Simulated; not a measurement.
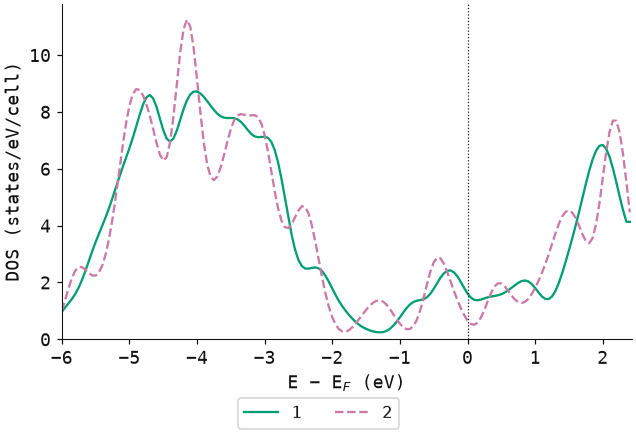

Densities of states of two runs on ScPt, space group P6_3/mmc (No. 194), 4 atoms in the cell, each from its own Fermi level, built from the levels of each run's k mesh with Gaussians 0.4 eV wide, which blur the band edges.

Base run: DFT with PBE, PAW plane waves, no spin polarisation, 6×6×3 k mesh, 420 eV cutoff, Fermi-Dirac smearing of 0.1 eV.

The second run changes scf.occupations.width from the default to 0.2 eV and kpoints.mp_grid.grid from [6, 6, 3] to [4, 4, 2].

### Which curve is the changed run?

Curve 2. Both runs have no gap on their mesh. The coarser mesh has fewer levels, so its curve breaks up into taller, sparser peaks. The free energy falls by 44 meV an atom. The changed setting is too loose to trust, so the base run is the one to use.

On the base run: The structure was built from a prototype or by substitution, so it need not be a known phase. Spin-orbit coupling is left out, which matters for Pt.

Time and hardware: of two timed runs behind this (inputs of 4 atoms), the shorter took 0.63 s of wall time and the longer 0.88 s, on one thread of Intel Xeon 6975P-C (Granite Rapids). The hosts were shared, and the program was a development build.
